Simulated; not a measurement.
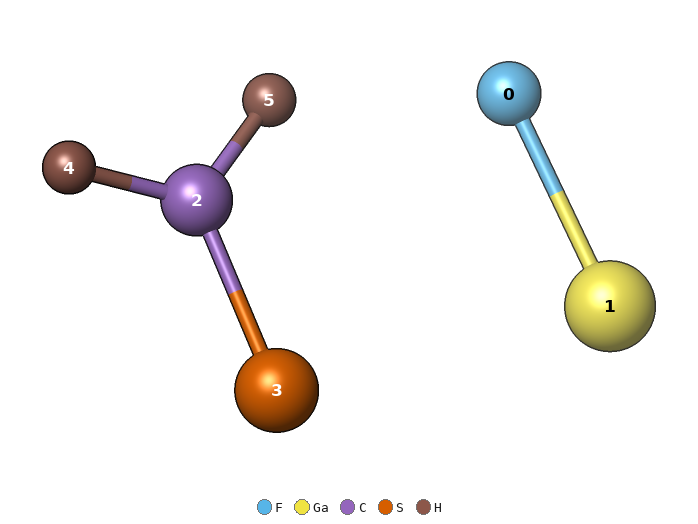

The structure as it stands in the input. Atoms are numbered from 0, in the order of the input.

Input file:

```yaml
crystal:
  periodic: [false, false, false]
  atoms:
    - {symbol: F, position_ang: [0.288253, -1.409194, 1.354022]}
    - {symbol: Ga, position_ang: [-1.400825, -1.873444, 0.848370]}
    - {symbol: C, position_ang: [0.401709, 0.832227, -0.525374]}
    - {symbol: S, position_ang: [-1.083062, 0.488322, -1.024136]}
    - {symbol: H, position_ang: [0.956879, 1.667307, -0.949964]}
    - {symbol: H, position_ang: [0.879046, 0.230883, 0.250781]}
basis:
  gaussian: {orbitals: "6-31G*"}
hamiltonian: {xc: {name: r2SCAN}}
md: {timestep: 0.5 fs, n_steps: 30, ensemble: nvt_langevin, temperature: 1000, initial_velocities: maxwell_boltzmann, friction: 0.01, seed: 428}
```

Command:

```sh
dft run in.yaml --threads 2 --pin off --events-out ev --progress --plain --max-ram 4352MiB
```

Output (its end):

```
mean field -66989.36615662 eV, -2461.8137992325 hartree, gradient 1.2e-5 eV, S^2 0.000000; 1 other end points of the search recorded, 0 dependent functions left out
the calculation of the forces begins
reference -66989.36616867 eV, -2461.8137996755 hartree; 32, 32 occupied and 56, 56 virtual orbitals, 981 factors
md step    30: t =    15.00 fs  T =   752.8 K  F+E_penalty+E_count = -66989.36615662 eV  E_kin = 0.583836 eV  (30 SCF iters)
Total energy: -66989.36616867 eV, -2461.8137996755 hartree
Atom 0 at     0.181107    -1.224542     1.436282 Å, force    -0.095556    -0.080157    -0.009937 eV/Å
Atom 1 at    -1.392818    -1.888609     0.813854 Å, force     0.284232     0.091981     0.139658 eV/Å
Atom 2 at     0.411138     0.938526    -0.625724 Å, force    -0.476592    -1.704421     1.513831 eV/Å
Atom 3 at    -1.080063     0.363072    -0.994369 Å, force     0.664629     0.700480    -0.289814 eV/Å
Atom 4 at     0.937310     1.696231    -1.171017 Å, force     0.112739     0.581209    -0.539153 eV/Å
Atom 5 at     0.937373     0.481054     0.264004 Å, force    -0.489453     0.410907    -0.814584 eV/Å
Dipole moment:     0.168863     0.353865    -0.258194 e Å
```

Self-consistency was reached.

Timing: the calculation behind this (6 atoms in its input) needed 98 s (wall time) on 2 threads of Arm Neoverse V1. The host was shared, and the program was a development build.
